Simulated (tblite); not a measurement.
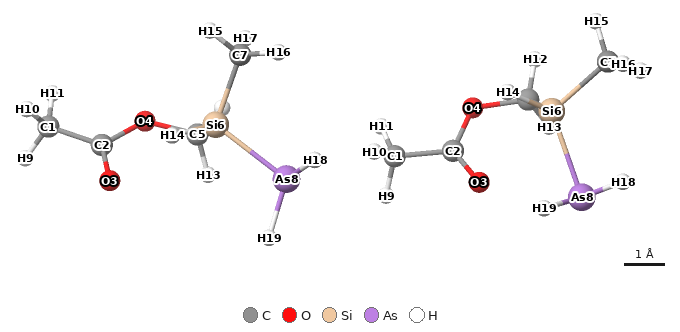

Two geometries of C₄H₁₁AsO₂Si, drawn at one scale. One is the start of a relaxation, the other its converged end. The picture is a ball-and-stick view, seen at a tilt.

Method: tblite, GFN2-xTB geometry optimisation, gas phase. 

Which of the two is the end point?

The right one is the relaxed one. After 219 geometry steps the energy has fallen by 40.2 kcal/mol. The largest move after the best rigid fit is that of H19, 1.93 Å. Largest moves by element: H 1.93 Å, As 1.27 Å, C 0.92 Å, O 0.78 Å, Si 0.36 Å. Near-neighbour distances that change, for instance: O3–As8 4.627 → 2.841 Å, O3–Si6 3.099 → 2.701 Å, C5–Si6 1.847 → 1.936 Å, As8–H19 1.557 → 1.488 Å. Among the angles between lasting bonds that change: H18–As8–H19 112.0° → 89.4°, Si6–As8–H19 111.2° → 93.0°, Si6–As8–H18 111.6° → 93.5°. Among other motions, groups turn about C5–Si6 by about 60°, Si6–C7 by about 45°.

Cost: the GFN2-xTB geometry optimisation behind this (19 atoms in its input) took 3.4 s of wall time on one thread of Arm Neoverse N1, with a peak memory of 0.18 GiB. The host was shared with other jobs.
